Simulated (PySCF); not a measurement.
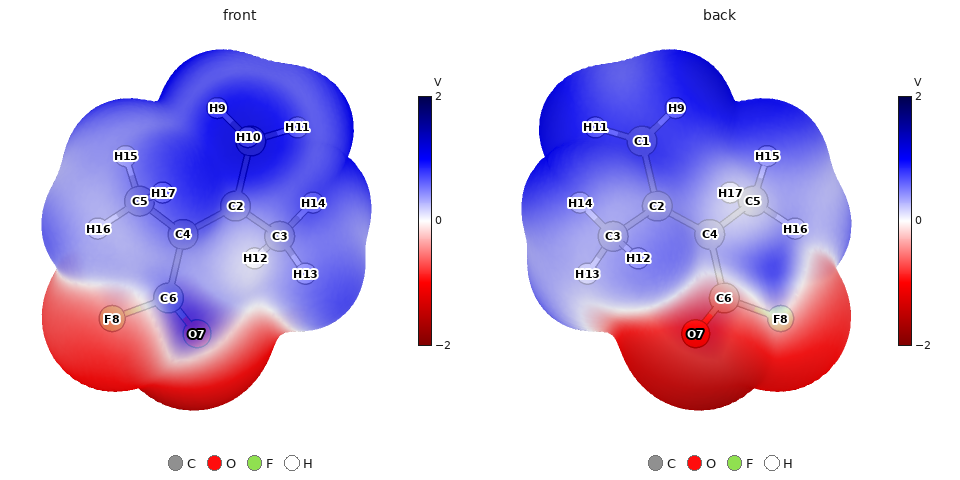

Figure 1: C₆H₉FO (SMILES CC(C)=C(C)C(=O)F). The molecular electrostatic potential painted on the density surface at 0.002 e/bohr³, seen from the front and from behind; the colour scale runs from red (negative) to blue (positive).

Geometry: GFN2-xTB.

These are results of PySCF 2.14.0, PBE0/def2-SVPD, SCF density, gas phase, not measurements.

```xyz
17

C     1.3414    0.7914    0.9026
C     0.5738    0.1145   -0.1860
C     1.2959   -0.1446   -1.4628
C    -0.7216   -0.2267    0.0230
C    -1.4071    0.0825    1.3246
C    -1.4680   -0.9088   -1.0166
O    -1.1193   -1.3015   -2.0847
F    -2.7846   -1.1209   -0.6702
H     0.9619    1.8023    1.0563
H     1.2271    0.2595    1.8459
H     2.3980    0.8556    0.6601
H     0.6964    0.1529   -2.3211
H     1.4802   -1.2131   -1.5777
H     2.2478    0.3793   -1.4871
H    -1.3052    1.1394    1.5663
H    -2.4637   -0.1592    1.2803
H    -0.9600   -0.4907    2.1371
```

Which sites attract a positive test charge, and which a negative one?

Answer. A positive charge is drawn to the negative regions and a negative charge to the positive ones. The most negative region (about −1.7 V) lies over O7, the most positive (about +1.2 V) over H9, H10 and H11. O7 is a likely acceptor of a hydrogen bond.

Cost: the TDDFT PBE0/def2-SVPD run behind this (17 atoms in its input) needed 2.3 min of wall time on one thread (processor not recorded).
